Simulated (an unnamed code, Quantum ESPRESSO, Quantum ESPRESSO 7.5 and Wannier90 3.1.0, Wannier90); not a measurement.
# zigzag Ta chain, bond 2.40 Å, width 1.2 Å: Wannier functions and conductance

How many channels does the wire offer, and does a small Wannier basis get them right? The wire: zigzag Ta chain, bond 2.40 Å, width 1.2 Å.

Calculated with Quantum ESPRESSO 7.5 and Wannier90 3.1.0; plane-wave DFT, PBE, GBRV ultrasoft pseudopotentials (cross-check by the unnamed code with PAW datasets).

### Step 1. Set-up

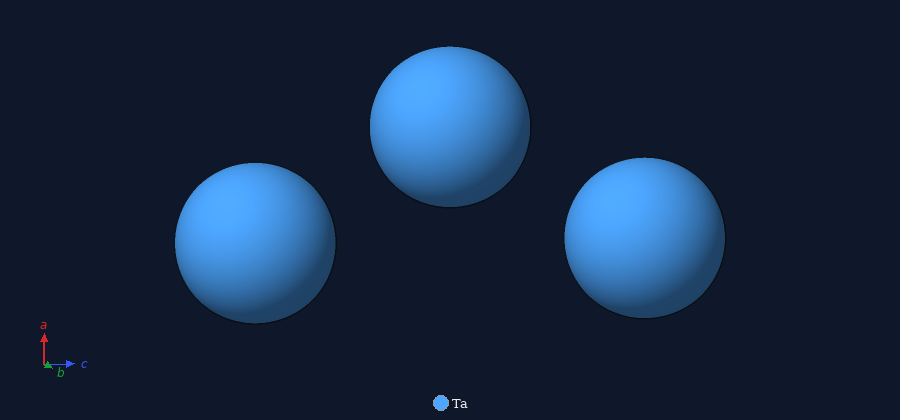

The starting structure, seen from the side, with the c axis across the page (tantalum blue). Some periodic images of atoms are drawn too.

The cell holds 2 atoms: 2 Ta. Cell: a = 9.000 Å, b = 8.000 Å, c = 4.157 Å, α = 90.0°, β = 90.0°, γ = 90.0°. Vacuum lies along a and b. The structure's axis is c.

### Step 2. Self-consistent run

Input file scf.in:

```
&control
  prefix = 'scf'
  outdir = './out'
  pseudo_dir = './pseudo'
  calculation = 'scf'
  tprnfor = .true.
/
&system
  ibrav = 0
  nat = 2
  ntyp = 1
  ecutwfc = 34
  ecutrho = 170
  occupations = 'smearing'
  smearing = 'mv'
  degauss = 0.005
/
&electrons
  conv_thr = 1e-07
  mixing_beta = 0.4
  electron_maxstep = 120
  mixing_mode = 'local-TF'
/
ATOMIC_SPECIES
  Ta  180.9479  ta_pbe_v1.uspp.F.UPF
CELL_PARAMETERS angstrom
  9.00000000000000 0.00000000000000 0.00000000000000
  0.00000000000000 8.00000000000000 0.00000000000000
  0.00000000000000 0.00000000000000 4.15692193816531
ATOMIC_POSITIONS crystal
  Ta  -0.066666666700 0.000000000000 0.000000000000
  Ta  0.066666666700 0.000000000000 0.500000000000
K_POINTS automatic
  1 1 16 0 0 0
```

The run is started by

```sh
$ OMP_NUM_THREADS=1 mpirun -n 2 pw.x -nk 1 -in scf.in > scf.out
```

What it wrote:

```text
Program PWSCF v.7.5 starts
[citation notice left out]

     Parallel version (MPI & OpenMP), running on       2 processor cores
     Number of MPI processes:                 2
     Threads/MPI process:                     1

     MPI processes distributed on     1 nodes
[...]
Current dimensions of program PWSCF are:
     Max number of different atomic species (ntypx) = 10
     Max number of k-points (npk) =  40000
     Max angular momentum in pseudopotentials (lmaxx) =  4
     Message from routine setup:
     using ibrav=0 with symmetry is DISCOURAGED, use correct ibrav instead

     R & G space division:  proc/nbgrp/npool/nimage =       2
     Subspace diagonalization in iterative solution of the eigenvalue problem:
     a serial algorithm will be used

     Parallelization info
     --------------------
     sticks:   dense  smooth     PW     G-vecs:    dense   smooth      PW
     Min        1744    1393    394                37800    27043    4131
     Max        1745    1394    395                37801    27044    4132
     Sum        3489    2787    789                75601    54087    8263

     Using Slab Decomposition

     bravais-lattice index     =            0
     lattice parameter (alat)  =      17.0075  a.u.
     unit-cell volume          =    2019.7656 (a.u.)^3
     number of atoms/cell      =            2
     number of atomic types    =            1
     number of electrons       =        26.00
     number of Kohn-Sham states=           17
     kinetic-energy cutoff     =      34.0000  Ry
     charge density cutoff     =     170.0000  Ry
     scf convergence threshold =      1.0E-07
     mixing beta               =       0.4000
     number of iterations used =            8  local-TF  mixing
     Exchange-correlation= SLA  PW   PBE  PBE
                           (   1   4   3   4   0   0   0)

     celldm(1)=  17.007535  celldm(2)=   0.000000  celldm(3)=   0.000000
     celldm(4)=   0.000000  celldm(5)=   0.000000  celldm(6)=   0.000000

     crystal axes: (cart. coord. in units of alat)
               a(1) = (   1.000000   0.000000   0.000000 )
               a(2) = (   0.000000   0.888889   0.000000 )
               a(3) = (   0.000000   0.000000   0.461880 )

     reciprocal axes: (cart. coord. in units 2 pi/alat)
               b(1) = (  1.000000  0.000000  0.000000 )
               b(2) = (  0.000000  1.125000  0.000000 )
               b(3) = (  0.000000  0.000000  2.165064 )

     PseudoPot. # 1 for Ta read from file:
     ./pseudo/ta_pbe_v1.uspp.F.UPF
     Pseudo is Ultrasoft + core correction, Zval = 13.0
     Generated by new atomic code, or converted to UPF format
     Using radial grid of  921 points,  7 beta functions with:
                l(1) =   0
                l(2) =   0
                l(3) =   1
                l(4) =   1
                l(5) =   2
                l(6) =   2
                l(7) =   3
     Q(r) pseudized with  6 coefficients,  rinner =    1.300   1.300   1.300
                                                       1.300   1.300   1.300
                                                       1.300

     atomic species   valence    mass     pseudopotential
     Ta               13.00   180.94790     Ta( 1.00)

      8 Sym. Ops., with inversion, found ( 4 have fractional translation)

   Cartesian axes

     site n.     atom                  positions (alat units)
         1        Ta     tau(   1) = (  -0.0666667   0.0000000   0.0000000  )
         2        Ta     tau(   2) = (   0.0666667   0.0000000   0.2309401  )

     number of k points=     9  Marzari-Vanderbilt smearing, width (Ry)=  0.0050
                       cart. coord. in units 2pi/alat
        k(    1) = (   0.0000000   0.0000000   0.0000000), wk =   0.1250000
        k(    2) = (   0.0000000   0.0000000   0.1353165), wk =   0.2500000
        k(    3) = (   0.0000000   0.0000000   0.2706329), wk =   0.2500000
        k(    4) = (   0.0000000   0.0000000   0.4059494), wk =   0.2500000
        k(    5) = (   0.0000000   0.0000000   0.5412659), wk =   0.2500000
        k(    6) = (   0.0000000   0.0000000   0.6765823), wk =   0.2500000
        k(    7) = (   0.0000000   0.0000000   0.8118988), wk =   0.2500000
        k(    8) = (   0.0000000   0.0000000   0.9472153), wk =   0.2500000
        k(    9) = (   0.0000000   0.0000000  -1.0825318), wk =   0.1250000

     Dense  grid:    75601 G-vectors     FFT dimensions: (  72,  64,  36)

     Smooth grid:    54087 G-vectors     FFT dimensions: (  64,  60,  30)

     Estimated max dynamical RAM per process >     240.28 MB

     Estimated total dynamical RAM >     480.56 MB

     Check: negative core charge=   -0.000003

     Initial potential from superposition of free atoms

     starting charge      25.9978, renormalised to      26.0000

     negative rho (up, down):  1.952E-01 0.000E+00
     Starting wfcs are   26 randomized atomic wfcs

     total cpu time spent up to now is        0.7 secs

     per-process dynamical memory:    38.3 Mb

     Self-consistent Calculation

     iteration #  1     ecut=    34.00 Ry     beta= 0.40
     Davidson diagonalization with overlap
     ethr =  1.00E-02,  avg # of iterations =  2.0

     negative rho (up, down):  1.958E-01 0.000E+00

     total cpu time spent up to now is        1.9 secs

     total energy              =    -283.15091374 Ry
     estimated scf accuracy    <       0.52387102 Ry

     iteration #  2     ecut=    34.00 Ry     beta= 0.40
[...]
negative rho (up, down):  1.958E-01 0.000E+00

[...]
total energy              =    -283.01305032 Ry
     estimated scf accuracy    <       0.30999703 Ry

     iteration #  3     ecut=    34.00 Ry     beta= 0.40
[...]
negative rho (up, down):  1.943E-01 0.000E+00

[...]
total energy              =    -283.06159787 Ry
     estimated scf accuracy    <       0.02851716 Ry

     iteration #  4     ecut=    34.00 Ry     beta= 0.40
[...]
negative rho (up, down):  1.934E-01 0.000E+00

[...]
total energy              =    -283.05617380 Ry
     estimated scf accuracy    <       0.02141478 Ry

     iteration #  5     ecut=    34.00 Ry     beta= 0.40
[...]
negative rho (up, down):  1.930E-01 0.000E+00

[...]
total energy              =    -283.05956467 Ry
     estimated scf accuracy    <       0.00547723 Ry

     iteration #  6     ecut=    34.00 Ry     beta= 0.40
[...]
negative rho (up, down):  1.929E-01 0.000E+00

[...]
total energy              =    -283.05959482 Ry
     estimated scf accuracy    <       0.00495303 Ry

     iteration #  7     ecut=    34.00 Ry     beta= 0.40
[...]
negative rho (up, down):  1.931E-01 0.000E+00

[...]
total energy              =    -283.05985604 Ry
     estimated scf accuracy    <       0.00065333 Ry

     iteration #  8     ecut=    34.00 Ry     beta= 0.40
[...]
negative rho (up, down):  1.930E-01 0.000E+00

[...]
total energy              =    -283.06010119 Ry
     estimated scf accuracy    <       0.00025598 Ry

     iteration #  9     ecut=    34.00 Ry     beta= 0.40
[...]
negative rho (up, down):  1.930E-01 0.000E+00

[...]
total energy              =    -283.06012617 Ry
     estimated scf accuracy    <       0.00007535 Ry

     iteration # 10     ecut=    34.00 Ry     beta= 0.40
[...]
negative rho (up, down):  1.931E-01 0.000E+00

[...]
total energy              =    -283.06013417 Ry
     estimated scf accuracy    <       0.00000880 Ry

     iteration # 11     ecut=    34.00 Ry     beta= 0.40
[...]
negative rho (up, down):  1.931E-01 0.000E+00

[...]
total energy              =    -283.06013667 Ry
     estimated scf accuracy    <       0.00000030 Ry

     iteration # 12     ecut=    34.00 Ry     beta= 0.40
[...]
negative rho (up, down):  1.931E-01 0.000E+00

[...]
total energy              =    -283.06013672 Ry
     estimated scf accuracy    <       0.00000017 Ry

     iteration # 13     ecut=    34.00 Ry     beta= 0.40
[...]
negative rho (up, down):  1.931E-01 0.000E+00

[...]
End of self-consistent calculation

          k = 0.0000 0.0000 0.0000 (  6745 PWs)   bands (ev):

   -68.7407 -68.3810 -36.0709 -35.5726 -35.3114 -35.0838 -34.8916 -33.7492
    -4.4300  -2.1750  -1.8027  -1.3337  -0.6414  -0.3672  -0.2499  -0.1969
     0.7173

          k = 0.0000 0.0000 0.1353 (  6769 PWs)   bands (ev):

   -68.7373 -68.3846 -36.0719 -35.5807 -35.3077 -35.0649 -34.8956 -33.7586
    -4.3783  -2.2650  -1.8368  -1.3157  -0.5871  -0.4170  -0.1725  -0.0960
     0.5780

          k = 0.0000 0.0000 0.2706 (  6767 PWs)   bands (ev):

   -68.7273 -68.3951 -36.0730 -35.6043 -35.2959 -35.0104 -34.9078 -33.7863
    -4.2250  -2.4634  -1.9164  -1.2684  -0.5558  -0.4966   0.0343   0.1920
     0.2256

          k = 0.0000 0.0000 0.4059 (  6747 PWs)   bands (ev):

   -68.7111 -68.4120 -36.0708 -35.6415 -35.2768 -34.9275 -34.9260 -33.8321
    -3.9748  -2.6696  -2.0010  -1.2251  -0.7584  -0.4205  -0.1874   0.3214
     0.5515

          k = 0.0000 0.0000 0.5413 (  6725 PWs)   bands (ev):

   -68.6891 -68.4348 -36.0615 -35.6898 -35.2512 -34.9542 -34.8191 -33.8955
    -3.6366  -2.8295  -2.0612  -1.3003  -0.9956  -0.4578  -0.3791   0.6445
     0.7742

          k = 0.0000 0.0000 0.6766 (  6730 PWs)   bands (ev):

   -68.6623 -68.4625 -36.0425 -35.7457 -35.2199 -34.9865 -34.6975 -33.9766
    -3.2273  -2.9184  -2.0814  -1.5854  -1.2412  -0.4417  -0.4288   0.7337
     0.9654

[...]
the Fermi energy is    -0.6300 ev

!    total energy              =    -283.06013675 Ry
     estimated scf accuracy    <          2.9E-09 Ry
     smearing contrib. (-TS)   =      -0.00029077 Ry
     internal energy E=F+TS    =    -283.05984598 Ry

     The total energy is F=E-TS. E is the sum of the following terms:
     one-electron contribution =    -336.36651135 Ry
     hartree contribution      =     162.20803027 Ry
     xc contribution           =     -84.08078286 Ry
     ewald contribution        =     -24.82058204 Ry

     convergence has been achieved in  13 iterations

     negative rho (up, down):  1.931E-01 0.000E+00

     Forces acting on atoms (cartesian axes, Ry/au):

     atom    1 type  1   force =     0.00825633    0.00000000    0.00000000
     atom    2 type  1   force =    -0.00825633    0.00000000    0.00000000

     Total force =     0.011676     Total SCF correction =     0.000052

[...]
=------------------------------------------------------------------------------=
   JOB DONE.
=------------------------------------------------------------------------------=
```

The job ended after 16 s (2 MPI ranks of Arm Neoverse V2, shared host; peak memory 0.55 GiB).

Read from the output:

```
free energy  : -3851.2294 eV
Fermi energy : -0.63 eV
```

The program's own clock; routines nest. Time by routine:

```csv
routine,wall time (s),calls
PWSCF,15.63,1
electrons,14.51,1
c_bands,6.03,13
cegterg,5.55,117
h_psi,4.46,440
sum_band,4.12,13
fftw,4.09,11741
vloc_psi,3.77,440
newd,3.11,14
mix_rho,1.13,13
init_run,0.66,1
ffts,0.58,1129
calbec,0.51,593
forces,0.35,1
```

The run needed 13 iterations to bring the estimated error under 1e-07 Ry; the largest force on any atom, held or free, is 0.21 eV/Å.

### Step 3. Full uniform mesh without symmetry

Wannier90 needs the states on a whole uniform mesh, listed point by point, without symmetry.

nscf.in is the input of step 2 with these lines changed:

```diff
@@ -1,7 +1,6 @@
 &control
-  prefix = 'scf'
+  prefix = 'nscf'
   outdir = './out'
   pseudo_dir = './pseudo'
-  calculation = 'scf'
-  tprnfor = .true.
+  calculation = 'nscf'
 /
@@ -16,5 +15,8 @@
   degauss = 0.005
+  nosym = .true.
+  noinv = .true.
+  nbnd = 37
 /
 &electrons
-  conv_thr = 1e-07
+  conv_thr = 1e-09
   mixing_beta = 0.4
@@ -22,2 +24,3 @@
   mixing_mode = 'local-TF'
+  diago_full_acc = .true.
 /
@@ -32,3 +35,11 @@
   Ta  0.066666666700 0.000000000000 0.500000000000
-K_POINTS automatic
-  1 1 16 0 0 0
+K_POINTS crystal
+8
+  0.0000000000 0.0000000000 0.0000000000 0.125
+  0.0000000000 0.0000000000 0.1250000000 0.125
+  0.0000000000 0.0000000000 0.2500000000 0.125
+  0.0000000000 0.0000000000 0.3750000000 0.125
+  0.0000000000 0.0000000000 0.5000000000 0.125
+  0.0000000000 0.0000000000 0.6250000000 0.125
+  0.0000000000 0.0000000000 0.7500000000 0.125
+  0.0000000000 0.0000000000 0.8750000000 0.125
```

The run is started by

```sh
$ cp -r out/scf.save out/nscf.save
$ cp out/scf.xml out/nscf.xml
$ OMP_NUM_THREADS=1 mpirun -n 2 pw.x -nk 1 -in nscf.in > nscf.out
```

What it wrote:

```text
[banner, memory and clock lines left out]
Program PWSCF v.7.5 starts
[citation notice left out]

[...]
bravais-lattice index     =            0
     lattice parameter (alat)  =      17.0075  a.u.
     unit-cell volume          =    2019.7656 (a.u.)^3
     number of atoms/cell      =            2
     number of atomic types    =            1
     number of electrons       =        26.00
     number of Kohn-Sham states=           37
     kinetic-energy cutoff     =      34.0000  Ry
     charge density cutoff     =     170.0000  Ry
     Exchange-correlation= SLA  PW   PBE  PBE
                           (   1   4   3   4   0   0   0)

[...]
PseudoPot. # 1 for Ta read from file:
     ./pseudo/ta_pbe_v1.uspp.F.UPF
     Pseudo is Ultrasoft + core correction, Zval = 13.0
     Generated by new atomic code, or converted to UPF format
     Using radial grid of  921 points,  7 beta functions with:
                l(1) =   0
                l(2) =   0
                l(3) =   1
                l(4) =   1
                l(5) =   2
                l(6) =   2
                l(7) =   3
     Q(r) pseudized with  6 coefficients,  rinner =    1.300   1.300   1.300
                                                       1.300   1.300   1.300
                                                       1.300

     atomic species   valence    mass     pseudopotential
     Ta               13.00   180.94790     Ta( 1.00)

     No symmetry found

[...]
number of k points=     8  Marzari-Vanderbilt smearing, width (Ry)=  0.0050
[...]
Dense  grid:    75601 G-vectors     FFT dimensions: (  72,  64,  36)

     Smooth grid:    54087 G-vectors     FFT dimensions: (  64,  60,  30)

     Check: negative core charge=   -0.000003

     The potential is recalculated from file :
     ./out/nscf.save/charge-density

     negative rho (up, down):  1.931E-01 0.000E+00
     Starting wfcs are   26 randomized atomic wfcs +   11 random wfcs

     Band Structure Calculation
     Davidson diagonalization with overlap

     ethr =  3.85E-12,  avg # of iterations = 46.2

     End of band structure calculation

          k = 0.0000 0.0000 0.0000 (  6745 PWs)   bands (ev):

   -68.7403 -68.3807 -36.0706 -35.5722 -35.3110 -35.0834 -34.8912 -33.7489
    -4.4298  -2.1748  -1.8024  -1.3335  -0.6412  -0.3670  -0.2497  -0.1968
     0.7174   1.0013   1.6975   1.7558   2.6094   3.5982   3.6249   4.4649
     4.6674   5.1420   5.1524   6.2775   7.5292   7.7243   8.5686   9.0897
     9.2938   9.4687   9.8529  10.1619  10.2870

          k = 0.0000 0.0000 0.2706 (  6767 PWs)   bands (ev):

   -68.7270 -68.3947 -36.0727 -35.6040 -35.2956 -35.0101 -34.9074 -33.7860
    -4.2248  -2.4632  -1.9162  -1.2681  -0.5555  -0.4964   0.0346   0.1922
     0.2258   1.0772   1.6631   1.7521   2.8495   3.7486   3.7592   4.5362
     4.7892   5.2385   5.2495   5.5779   7.6202   7.6953   8.4388   8.6359
     8.7150   8.7847   9.4826   9.8539  10.1474

[...]
the Fermi energy is    -0.6216 ev
     (compare with:    -0.6300 eV, computed in scf)

[...]
```

Elapsed: 12 s, on 2 MPI ranks; peak memory 0.24 GiB; 23 s of CPU time.

Numbers from this step:

```
Fermi energy : -0.6216 eV
```

The program's own clock; routines nest. Time by routine:

```csv
routine,wall time (s),calls
PWSCF,10.94,1
electrons,10.46,1
c_bands,10.46,1
cegterg,10.06,23
h_psi,6.15,401
vloc_psi,5.25,401
fftw,4.74,12822
cdiaghg,0.49,378
h_psi:calbec,0.44,401
calbec,0.44,401
s_psi,0.43,401
add_vuspsi,0.43,401
init_run,0.37,1
newd,0.22,1
```

(Continued in part 2 of 5.)

[Logs are printed without paths, hosts, clocks, repeated set-up lines and the standing remarks that a program may print on its own settings, such as how far it seeks lower states.]

[Hosts, paths, dates, database ids (printed as entryN), source tags and the programs' standing remarks are cut or masked in the printed files.]

[Maps of the electrostatic potential energy from the unnamed code leave out the sawtooth potential of an applied field or a dipole correction, so their vacuum need not be flat; planar profiles and work functions include it.]
